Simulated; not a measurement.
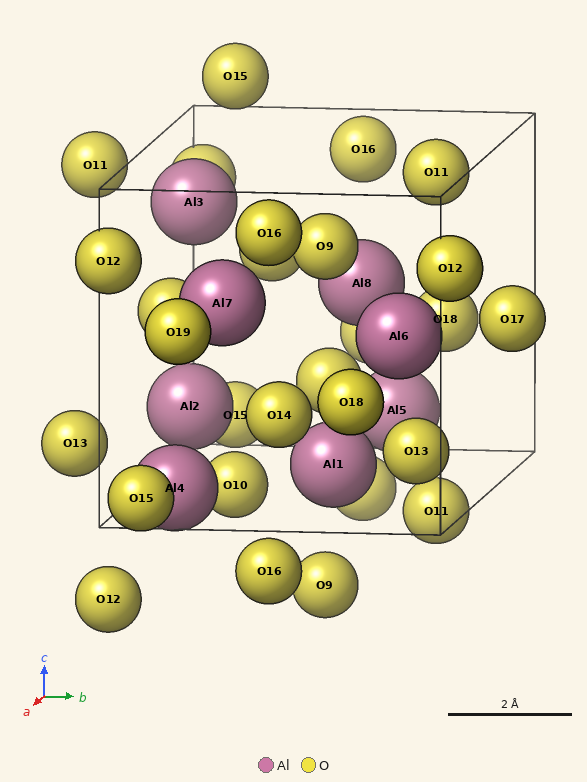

Fig. 1: The structure as given in the input (spheres-only view of the cell of the calculation, seen slightly off an axis; bonded neighbours outside the cell are drawn too; atoms are numbered from 1 in the order of the input). An atom can appear more than once, as a periodic image.

# Molecular dynamics of Al₂O₃ (part 1 of 3)

The run: molecular dynamics of Al₂O₃ (disordered cell, 20 atoms in the cell). Method and program: DFT PBE, scalar-relativistic, plane waves, PAW, no spin polarisation.

It belongs to a series of runs on one base structure; here: Langevin dynamics at 3600 K from the last frame before. Figures and captions count atoms from 1; the log counts them from 0 in places.

### Input file
```yaml
crystal:
  lattice:
    - [5.710452, 0.013729, -0.002166]
    - [0.013729, 5.809004, 0.139075]
    - [-0.002166, 0.139075, 5.707601]
  atoms:
    - { symbol: Al, position: [0.6507904101, 0.5896213912, 0.1140311599] }
    - { symbol: Al, position: [0.5212054154, 0.1341624488, 0.2423900292] }
    - { symbol: Al, position: [0.3377941866, 0.0947277038, 0.8012266629] }
    - { symbol: Al, position: [0.9368888696, 0.20468347, 0.1062379406] }
    - { symbol: Al, position: [0.1927290736, 0.6483151038, 0.1626402702] }
    - { symbol: Al, position: [0.8667601064, 0.8413244815, 0.5520737152] }
    - { symbol: Al, position: [0.9455163586, 0.3455164607, 0.6581215546] }
    - { symbol: Al, position: [0.4062846715, 0.6043403091, 0.5905271856] }
    - { symbol: O, position: [0.6623418172, 0.5687139244, 0.7602022399] }
    - { symbol: O, position: [0.629780487, 0.2951700042, 0.0420985257] }
    - { symbol: O, position: [0.403460564, 0.8219426354, 0.9209715995] }
    - { symbol: O, position: [0.9788737785, 0.0212762757, 0.7831047125] }
    - { symbol: O, position: [0.790709687, 0.8704479617, 0.19405523] }
    - { symbol: O, position: [0.9517463207, 0.5133894496, 0.3329935636] }
    - { symbol: O, position: [0.2273436657, 0.1852233631, 0.1468430333] }
    - { symbol: O, position: [0.0229479541, 0.5032537213, 0.887974432] }
    - { symbol: O, position: [0.6581708675, 0.1157916975, 0.5578263883] }
    - { symbol: O, position: [0.2349001898, 0.8018510293, 0.446529941] }
    - { symbol: O, position: [0.32241053, 0.3198428057, 0.6657837041] }
    - { symbol: O, position: [0.4520052588, 0.5227019877, 0.3095383083] }
  symmetry: { detect: false }
basis:
  ecutwfc: 420
  xc_grid: 1
kpoints:
  mp_grid: { grid: [1, 1, 1], shift: [0.0, 0.0, 0.0] }
hamiltonian:
  xc: pbe
scf:
  occupations: { method: fermi_dirac, width: 0.3102 }
  lower_state_search: "off"
  convergence: { dr2_threshold: 1.0e-05 }
output:
  forces: true
  stress: true
md:
  timestep: 2.0
  n_steps: 172
  ensemble: nvt_langevin
  friction: 0.005
  temperature: 3600.0
  initial_velocities: maxwell_boltzmann
  seed: 64040
```

Hardware: 2 threads of AMD EPYC (Zen 3), 189 GiB of memory available, shared host.

Launch command:
```bash
dft run input.yaml --threads 2 --pin off --max-ram 5120MiB --backend cpu --events-out ev --progress --plain --runs-dir out
```

### What the program printed
```
Warning: scf.convergence.dr2_threshold = 1e-5 eV is looser than this run's default, which is 1e-7 eV or tighter. The error in the forces grows as the threshold's square root, so leave the key out unless less accurate forces are enough
Warning: output.stress: scf.convergence.dr2_threshold = 1e-5 eV is looser than the 2e-9 eV advised for a printed stress (1e-10 eV for each atom of the cell: 20). What an SCF threshold leaves in a stress goes as its square root, and in the free energy as the threshold itself, and one threshold admits the most on a small cell: of the crystals measured, under no hybrid functional and no lock of the moments, on runs that ended without the residual-converged pass, on stresses that held no estimate of that error, the worst erred by over 100 MPa in a component at 1e-7 eV an atom and by under 5 at 1e-10. Set scf.convergence.dr2_threshold to 2e-9 eV or tighter. The threshold is an SCF's pass mark: one that does not reach it within its budget of iterations ends unconverged, or closes short of it on a stop that the run arms, and scf.convergence.dr2_threshold's page says what that costs each kind of run
band count auto-derived: 73 (N_el = 96.0; filled up to band 48; 68 by the electrons, moments and atoms)
Engine: dft, x86_64-unknown-linux-gnu
Pseudopotentials: kind: paw
Pseudopotential: Al, paw, valence charge 3, recommended cutoff 420 eV (normal), Al.paw
Pseudopotential: O, paw, valence charge 6, recommended cutoff 420 eV (normal), O.paw
Functional definition: PBE
  parameter kappa = 0.804
  parameter beta = 0.06672455060314922
  exchange = pbe_x(kappa = kappa, mu = beta*pi^2/3)
  correlation = pbe_c(beta = beta)
Crystal: 20 atoms, lattice volume = 189.221 Å³
Basis set: ecut = 420 eV, 3721 PW (Γ)
Bands: 73, of which v1, the nominal top of the filled ones, is band 48 counted from 1 (47 counted from 0)
Symmetry: 1 space group operations
k-points: 1
Non-local potential: Al, projectors of the file, l = 0: 2, l = 1: 2, l = 2: 1
Non-local potential: O, projectors of the file, l = 0: 2, l = 1: 2, l = 2: 1
PAW form: soft (Blöchl's): semilocal exchange-correlation on the pseudo side does not see the compensation charge
PAW one-centre angular grid: Al, 110 points (default); XC on 64 Gauss nodes
PAW one-centre angular grid: O, 110 points (default); XC on 64 Gauss nodes
Initial density: superposition of atomic densities (neutral atoms: chi_scale 0, normalization atom), corrected by the library's trained network
Initial wavefunctions: pseudopotential atomic-orbital guess
Functional: x = pbe(κ = 0.804, μ = 0.2195149727645171), c = pbe(β = 0.06672455060314922)
SCF iter   1: F=—  HF=-11120.884028 eV  |F-HF|=—  |Δ(HF+E_count)|=         —  Δρ=8.74e-3  dr2=1.15e-1  ethr=1.77e-3  ⟨swp⟩=7.0  Hψ=350  notcnv=0  defer=1
preconditioner: auto → Resta (q_TF=auto, 2.437 Å⁻¹)  ε∞=3.8  [insulator: Δε(μ)=1.955 eV  Ē_g=15.779 eV  σ=0.310 eV  W_gap=0.92  n_scr=40 (ndim 8)  ℏωp=26.4 eV  f_vac=0.000  D(μ)=0.56/eV (n_scr^D=0)  ε∞_Penn≈3.8]
SCF iter   2: F=—  HF=-11120.863918 eV  |F-HF|=—  |Δ(HF+E_count)|=   2.01e-2  Δρ=3.92e-3  dr2=2.56e-2  ethr=1.20e-4  ⟨swp⟩=2.0  Hψ=109  notcnv=0  defer=1
SCF iter   3: F=—  HF=-11120.860306 eV  |F-HF|=—  |Δ(HF+E_count)|=   3.61e-3  Δρ=7.39e-4  dr2=1.42e-3  ethr=2.66e-5  ⟨swp⟩=2.0  Hψ=86  notcnv=0  defer=1
SCF iter   4: F=—  HF=-11120.860156 eV  |F-HF|=—  |Δ(HF+E_count)|=   1.50e-4  Δρ=1.72e-4  dr2=6.55e-5  ethr=1.48e-6  ⟨swp⟩=3.0  Hψ=119  notcnv=0  defer=1
iter 5 did not close the SCF: its close was put off for the readings that it lacked (scf_convergence_deferred on its scf_iter line)
SCF iter   5: F=-11120.860151 eV  HF=-11120.860151 eV  |F-HF|=6.36e-7  |Δ(HF+E_count)|=   4.45e-6  Δρ=4.68e-5  dr2=3.51e-6  ethr=6.82e-8  ⟨swp⟩=3.0  Hψ=138  notcnv=0  defer=1
SCF iter   6: F=-11120.860152 eV  HF=-11120.860152 eV  |F-HF|=5.67e-9  |Δ(HF+E_count)|=   2.09e-7  Δρ=1.03e-5  dr2=1.79e-7  ethr=3.65e-9  ⟨swp⟩=1.0  Hψ=198  notcnv=0
SCF 1 converged in 6 iterations: F = -11120.860152 eV  dr2 = 1.79e-7
  greatest PAW one-centre occupation: 0.874 electrons in one spin orbital (limit 2), on the O atom at site 9 (counted from 0), in its partial waves of l = 0
md step     0: t =     0.00 fs  T =  3420.0 K  F+E_penalty+E_count = -11120.86015162 eV  E_kin = 8.841384 eV  P_inst = 18.4452 GPa  (6 SCF iters)
Initial density: handed on by an earlier stage of this run
Initial wavefunctions: those handed on with the density
iter 1 solved again at ethr=2.06e-4 eV; its pass at ethr=3.10e-3 eV (dr2=1.97e-1 eV) is discarded
SCF iter   1: F=—  HF=-11120.955200 eV  |F-HF|=—  |Δ(HF+E_count)|=         —  Δρ=1.10e-2  dr2=2.01e-1  ethr=2.06e-4  ⟨swp⟩=2.0  Hψ=370  notcnv=0
preconditioner: auto → Resta (q_TF=auto, 2.437 Å⁻¹)  ε∞=3.8  [insulator: Δε(μ)=1.772 eV  Ē_g=15.737 eV  σ=0.310 eV  W_gap=0.89  n_scr=40 (ndim 8)  ℏωp=26.4 eV  f_vac=0.000  D(μ)=0.71/eV (n_scr^D=0)  ε∞_Penn≈3.8]
SCF iter   2: F=—  HF=-11120.898616 eV  |F-HF|=—  |Δ(HF+E_count)|=   5.66e-2  Δρ=5.13e-3  dr2=4.87e-2  ethr=2.06e-4  ⟨swp⟩=2.0  Hψ=109  notcnv=0
SCF iter   3: F=—  HF=-11120.882880 eV  |F-HF|=—  |Δ(HF+E_count)|=   1.57e-2  Δρ=7.33e-4  dr2=1.09e-3  ethr=5.07e-5  ⟨swp⟩=2.0  Hψ=109  notcnv=0
SCF iter   4: F=—  HF=-11120.882748 eV  |F-HF|=—  |Δ(HF+E_count)|=   1.33e-4  Δρ=1.69e-4  dr2=7.26e-5  ethr=1.14e-6  ⟨swp⟩=2.0  Hψ=122  notcnv=0
iter 5 did not close the SCF: its close was put off for the readings that it lacked (scf_convergence_deferred on its scf_iter line)
SCF iter   5: F=-11120.882738 eV  HF=-11120.882740 eV  |F-HF|=1.84e-6  |Δ(HF+E_count)|=   8.04e-6  Δρ=4.11e-5  dr2=4.80e-6  ethr=7.56e-8  ⟨swp⟩=3.0  Hψ=122  notcnv=0
SCF iter   6: F=-11120.882739 eV  HF=-11120.882740 eV  |F-HF|=1.05e-7  |Δ(HF+E_count)|=   3.88e-7  Δρ=1.07e-5  dr2=2.04e-7  ethr=5.00e-9  ⟨swp⟩=2.0  Hψ=198  notcnv=0
SCF 2 converged in 6 iterations: F = -11120.882739 eV  dr2 = 2.04e-7
[... from here on the iterations of each SCF are left out, up to the last one ...]
md step     1: t =     2.00 fs  T =  3420.7 K  F+E_penalty+E_count = -11120.88273941 eV  E_kin = 8.843230 eV  P_inst = 18.6404 GPa  (6 SCF iters)
[... from here on the SCF iterations and repeated set-up lines of each step are left out, up to the last step ...]
SCF 3 converged in 6 iterations: F = -11120.750526 eV  dr2 = 1.24e-7
md step     2: t =     4.00 fs  T =  3262.5 K  F+E_penalty+E_count = -11120.75052603 eV  E_kin = 8.434206 eV  P_inst = 18.5957 GPa  (6 SCF iters)
SCF 4 converged in 6 iterations: F = -11120.599997 eV  dr2 = 1.45e-7
md step     3: t =     6.00 fs  T =  3223.1 K  F+E_penalty+E_count = -11120.59999670 eV  E_kin = 8.332356 eV  P_inst = 18.4433 GPa  (6 SCF iters)
SCF 5 converged in 6 iterations: F = -11120.773479 eV  dr2 = 2.27e-7
md step     4: t =     8.00 fs  T =  3187.3 K  F+E_penalty+E_count = -11120.77347909 eV  E_kin = 8.239778 eV  P_inst = 17.5308 GPa  (6 SCF iters)
SCF 6 converged in 4 iterations: F = -11121.225383 eV  dr2 = 2.90e-6
md step     5: t =    10.00 fs  T =  3647.9 K  F+E_penalty+E_count = -11121.22538265 eV  E_kin = 9.430644 eV  P_inst = 16.8551 GPa  (4 SCF iters)
SCF 7 converged in 4 iterations: F = -11121.603505 eV  dr2 = 2.31e-6
md step     6: t =    12.00 fs  T =  3789.9 K  F+E_penalty+E_count = -11121.60350538 eV  E_kin = 9.797755 eV  P_inst = 16.0565 GPa  (4 SCF iters)
SCF 8 converged in 4 iterations: F = -11121.695526 eV  dr2 = 1.38e-6
md step     7: t =    14.00 fs  T =  3670.4 K  F+E_penalty+E_count = -11121.69552573 eV  E_kin = 9.488682 eV  P_inst = 15.7372 GPa  (4 SCF iters)
SCF 9 converged in 4 iterations: F = -11121.605525 eV  dr2 = 3.46e-6
md step     8: t =    16.00 fs  T =  3685.1 K  F+E_penalty+E_count = -11121.60552538 eV  E_kin = 9.526831 eV  P_inst = 16.1714 GPa  (4 SCF iters)
SCF 10 converged in 4 iterations: F = -11121.517115 eV  dr2 = 2.82e-6
md step     9: t =    18.00 fs  T =  3598.9 K  F+E_penalty+E_count = -11121.51711510 eV  E_kin = 9.303908 eV  P_inst = 16.6304 GPa  (4 SCF iters)
SCF 11 converged in 6 iterations: F = -11121.742929 eV  dr2 = 1.13e-7
md step    10: t =    20.00 fs  T =  3551.1 K  F+E_penalty+E_count = -11121.74292875 eV  E_kin = 9.180346 eV  P_inst = 16.6789 GPa  (6 SCF iters)
SCF 12 converged in 4 iterations: F = -11122.516167 eV  dr2 = 3.42e-6
md step    11: t =    22.00 fs  T =  3663.5 K  F+E_penalty+E_count = -11122.51616707 eV  E_kin = 9.470879 eV  P_inst = 15.9187 GPa  (4 SCF iters)
SCF 13 converged in 5 iterations: F = -11123.790018 eV  dr2 = 7.03e-6
md step    12: t =    24.00 fs  T =  4118.5 K  F+E_penalty+E_count = -11123.79001790 eV  E_kin = 10.647142 eV  P_inst = 14.7000 GPa  (5 SCF iters)
SCF 14 converged in 5 iterations: F = -11125.215511 eV  dr2 = 6.86e-7
md step    13: t =    26.00 fs  T =  4778.1 K  F+E_penalty+E_count = -11125.21551101 eV  E_kin = 12.352451 eV  P_inst = 13.5046 GPa  (5 SCF iters)
SCF 15 converged in 5 iterations: F = -11126.273696 eV  dr2 = 6.84e-7
md step    14: t =    28.00 fs  T =  5213.6 K  F+E_penalty+E_count = -11126.27369563 eV  E_kin = 13.478195 eV  P_inst = 12.7607 GPa  (5 SCF iters)
SCF 16 converged in 4 iterations: F = -11126.805167 eV  dr2 = 3.08e-6
md step    15: t =    30.00 fs  T =  5557.9 K  F+E_penalty+E_count = -11126.80516651 eV  E_kin = 14.368291 eV  P_inst = 13.1230 GPa  (4 SCF iters)
SCF 17 converged in 4 iterations: F = -11126.766310 eV  dr2 = 2.60e-6
md step    16: t =    32.00 fs  T =  5797.9 K  F+E_penalty+E_count = -11126.76630992 eV  E_kin = 14.988621 eV  P_inst = 14.7188 GPa  (4 SCF iters)
SCF 18 converged in 4 iterations: F = -11126.121829 eV  dr2 = 2.81e-6
md step    17: t =    34.00 fs  T =  5659.2 K  F+E_penalty+E_count = -11126.12182859 eV  E_kin = 14.630272 eV  P_inst = 17.1265 GPa  (4 SCF iters)
SCF 19 converged in 4 iterations: F = -11124.836423 eV  dr2 = 3.89e-6
md step    18: t =    36.00 fs  T =  5299.6 K  F+E_penalty+E_count = -11124.83642331 eV  E_kin = 13.700512 eV  P_inst = 20.3748 GPa  (4 SCF iters)
SCF 20 converged in 4 iterations: F = -11123.215554 eV  dr2 = 7.10e-6
md step    19: t =    38.00 fs  T =  4614.7 K  F+E_penalty+E_count = -11123.21555429 eV  E_kin = 11.929920 eV  P_inst = 23.5474 GPa  (4 SCF iters)
SCF 21 converged in 6 iterations: F = -11122.106732 eV  dr2 = 1.12e-7
md step    20: t =    40.00 fs  T =  4057.9 K  F+E_penalty+E_count = -11122.10673243 eV  E_kin = 10.490569 eV  P_inst = 25.6994 GPa  (6 SCF iters)
SCF 22 converged in 4 iterations: F = -11122.012894 eV  dr2 = 6.59e-6
md step    21: t =    42.00 fs  T =  3979.2 K  F+E_penalty+E_count = -11122.01289366 eV  E_kin = 10.287008 eV  P_inst = 26.3420 GPa  (4 SCF iters)
SCF 23 converged in 4 iterations: F = -11122.766342 eV  dr2 = 6.65e-6
md step    22: t =    44.00 fs  T =  4245.6 K  F+E_penalty+E_count = -11122.76634169 eV  E_kin = 10.975632 eV  P_inst = 25.4548 GPa  (4 SCF iters)
SCF 24 converged in 4 iterations: F = -11123.939190 eV  dr2 = 4.24e-6
md step    23: t =    46.00 fs  T =  4674.1 K  F+E_penalty+E_count = -11123.93918969 eV  E_kin = 12.083531 eV  P_inst = 23.5010 GPa  (4 SCF iters)
SCF 25 converged in 4 iterations: F = -11125.044677 eV  dr2 = 4.14e-6
md step    24: t =    48.00 fs  T =  5010.4 K  F+E_penalty+E_count = -11125.04467726 eV  E_kin = 12.952914 eV  P_inst = 21.2281 GPa  (4 SCF iters)
SCF 26 converged in 6 iterations: F = -11125.719840 eV  dr2 = 6.45e-7
md step    25: t =    50.00 fs  T =  5283.3 K  F+E_penalty+E_count = -11125.71984004 eV  E_kin = 13.658420 eV  P_inst = 19.6721 GPa  (6 SCF iters)
SCF 27 converged in 5 iterations: F = -11125.892731 eV  dr2 = 1.21e-6
md step    26: t =    52.00 fs  T =  5148.4 K  F+E_penalty+E_count = -11125.89273113 eV  E_kin = 13.309750 eV  P_inst = 18.6140 GPa  (5 SCF iters)
SCF 28 converged in 5 iterations: F = -11125.677737 eV  dr2 = 5.31e-6
md step    27: t =    54.00 fs  T =  5286.8 K  F+E_penalty+E_count = -11125.67773726 eV  E_kin = 13.667514 eV  P_inst = 18.9785 GPa  (5 SCF iters)
SCF 29 converged in 5 iterations: F = -11125.094762 eV  dr2 = 1.00e-6
md step    28: t =    56.00 fs  T =  4747.1 K  F+E_penalty+E_count = -11125.09476160 eV  E_kin = 12.272098 eV  P_inst = 19.3939 GPa  (5 SCF iters)
SCF 30 converged in 4 iterations: F = -11124.245789 eV  dr2 = 3.52e-6
md step    29: t =    58.00 fs  T =  4452.5 K  F+E_penalty+E_count = -11124.24578878 eV  E_kin = 11.510489 eV  P_inst = 20.8360 GPa  (4 SCF iters)
SCF 31 converged in 6 iterations: F = -11123.347971 eV  dr2 = 1.67e-7
md step    30: t =    60.00 fs  T =  4317.8 K  F+E_penalty+E_count = -11123.34797064 eV  E_kin = 11.162368 eV  P_inst = 22.5533 GPa  (6 SCF iters)
SCF 32 converged in 4 iterations: F = -11122.904125 eV  dr2 = 3.00e-6
md step    31: t =    62.00 fs  T =  4243.8 K  F+E_penalty+E_count = -11122.90412521 eV  E_kin = 10.971190 eV  P_inst = 23.4219 GPa  (4 SCF iters)
SCF 33 converged in 4 iterations: F = -11123.320545 eV  dr2 = 1.37e-6
md step    32: t =    64.00 fs  T =  4474.2 K  F+E_penalty+E_count = -11123.32054464 eV  E_kin = 11.566587 eV  P_inst = 23.1513 GPa  (4 SCF iters)
SCF 34 converged in 4 iterations: F = -11124.349524 eV  dr2 = 2.09e-6
md step    33: t =    66.00 fs  T =  4795.5 K  F+E_penalty+E_count = -11124.34952449 eV  E_kin = 12.397323 eV  P_inst = 21.7616 GPa  (4 SCF iters)
SCF 35 converged in 5 iterations: F = -11125.403968 eV  dr2 = 4.56e-6
md step    34: t =    68.00 fs  T =  5248.7 K  F+E_penalty+E_count = -11125.40396850 eV  E_kin = 13.569010 eV  P_inst = 20.4801 GPa  (5 SCF iters)
SCF 36 converged in 5 iterations: F = -11126.176239 eV  dr2 = 5.17e-7
md step    35: t =    70.00 fs  T =  5517.8 K  F+E_penalty+E_count = -11126.17623856 eV  E_kin = 14.264504 eV  P_inst = 19.5710 GPa  (5 SCF iters)
SCF 37 converged in 4 iterations: F = -11126.476121 eV  dr2 = 2.53e-6
md step    36: t =    72.00 fs  T =  5526.0 K  F+E_penalty+E_count = -11126.47612123 eV  E_kin = 14.285825 eV  P_inst = 19.1116 GPa  (4 SCF iters)
SCF 38 converged in 4 iterations: F = -11126.109879 eV  dr2 = 1.74e-6
md step    37: t =    74.00 fs  T =  5276.3 K  F+E_penalty+E_count = -11126.10987944 eV  E_kin = 13.640295 eV  P_inst = 19.3952 GPa  (4 SCF iters)
SCF 39 converged in 4 iterations: F = -11125.012741 eV  dr2 = 3.94e-6
md step    38: t =    76.00 fs  T =  5368.3 K  F+E_penalty+E_count = -11125.01274114 eV  E_kin = 13.878123 eV  P_inst = 21.4688 GPa  (4 SCF iters)
SCF 40 converged in 4 iterations: F = -11123.308814 eV  dr2 = 2.50e-6
md step    39: t =    78.00 fs  T =  4934.9 K  F+E_penalty+E_count = -11123.30881371 eV  E_kin = 12.757618 eV  P_inst = 23.9258 GPa  (4 SCF iters)
SCF 41 converged in 6 iterations: F = -11121.381256 eV  dr2 = 1.23e-7
md step    40: t =    80.00 fs  T =  4180.1 K  F+E_penalty+E_count = -11121.38125637 eV  E_kin = 10.806319 eV  P_inst = 26.3111 GPa  (6 SCF iters)
SCF 42 converged in 4 iterations: F = -11119.892900 eV  dr2 = 5.25e-6
md step    41: t =    82.00 fs  T =  3625.2 K  F+E_penalty+E_count = -11119.89289961 eV  E_kin = 9.371810 eV  P_inst = 28.0916 GPa  (4 SCF iters)
SCF 43 converged in 4 iterations: F = -11119.305237 eV  dr2 = 4.16e-6
md step    42: t =    84.00 fs  T =  3403.5 K  F+E_penalty+E_count = -11119.30523673 eV  E_kin = 8.798787 eV  P_inst = 28.6407 GPa  (4 SCF iters)
SCF 44 converged in 5 iterations: F = -11119.675663 eV  dr2 = 8.94e-6
md step    43: t =    86.00 fs  T =  3422.2 K  F+E_penalty+E_count = -11119.67566285 eV  E_kin = 8.846995 eV  P_inst = 27.7909 GPa  (5 SCF iters)
SCF 45 converged in 5 iterations: F = -11120.560125 eV  dr2 = 1.40e-6
md step    44: t =    88.00 fs  T =  3716.6 K  F+E_penalty+E_count = -11120.56012457 eV  E_kin = 9.608247 eV  P_inst = 26.5566 GPa  (5 SCF iters)
SCF 46 converged in 5 iterations: F = -11121.323808 eV  dr2 = 4.08e-7
md step    45: t =    90.00 fs  T =  3951.7 K  F+E_penalty+E_count = -11121.32380848 eV  E_kin = 10.215895 eV  P_inst = 25.7494 GPa  (5 SCF iters)
SCF 47 converged in 4 iterations: F = -11121.664987 eV  dr2 = 3.49e-6
md step    46: t =    92.00 fs  T =  3997.0 K  F+E_penalty+E_count = -11121.66498707 eV  E_kin = 10.332917 eV  P_inst = 25.6812 GPa  (4 SCF iters)
SCF 48 converged in 4 iterations: F = -11121.620262 eV  dr2 = 3.83e-6
md step    47: t =    94.00 fs  T =  4098.5 K  F+E_penalty+E_count = -11121.62026214 eV  E_kin = 10.595511 eV  P_inst = 26.4483 GPa  (4 SCF iters)
SCF 49 converged in 4 iterations: F = -11121.460128 eV  dr2 = 2.80e-6
md step    48: t =    96.00 fs  T =  3969.1 K  F+E_penalty+E_count = -11121.46012763 eV  E_kin = 10.260842 eV  P_inst = 26.9521 GPa  (4 SCF iters)
SCF 50 converged in 4 iterations: F = -11121.432468 eV  dr2 = 3.77e-6
md step    49: t =    98.00 fs  T =  4011.9 K  F+E_penalty+E_count = -11121.43246832 eV  E_kin = 10.371537 eV  P_inst = 27.2470 GPa  (4 SCF iters)
SCF 51 converged in 6 iterations: F = -11121.508694 eV  dr2 = 2.24e-7
md step    50: t =   100.00 fs  T =  4037.9 K  F+E_penalty+E_count = -11121.50869423 eV  E_kin = 10.438868 eV  P_inst = 26.9296 GPa  (6 SCF iters)
SCF 52 converged in 5 iterations: F = -11121.572884 eV  dr2 = 1.48e-6
md step    51: t =   102.00 fs  T =  4063.9 K  F+E_penalty+E_count = -11121.57288428 eV  E_kin = 10.506009 eV  P_inst = 26.3483 GPa  (5 SCF iters)
SCF 53 converged in 5 iterations: F = -11121.768495 eV  dr2 = 4.44e-7
md step    52: t =   104.00 fs  T =  4261.7 K  F+E_penalty+E_count = -11121.76849483 eV  E_kin = 11.017436 eV  P_inst = 25.6436 GPa  (5 SCF iters)
SCF 54 converged in 4 iterations: F = -11122.194898 eV  dr2 = 8.83e-6
md step    53: t =   106.00 fs  T =  4552.0 K  F+E_penalty+E_count = -11122.19489808 eV  E_kin = 11.767881 eV  P_inst = 24.6587 GPa  (4 SCF iters)
SCF 55 converged in 4 iterations: F = -11122.651097 eV  dr2 = 2.75e-6
```

Run time: the PBE dynamics run behind this (20 atoms in its input) needed 9 min on 2 threads of AMD EPYC (Zen 3). The machine was shared with other jobs. The program was a development build.
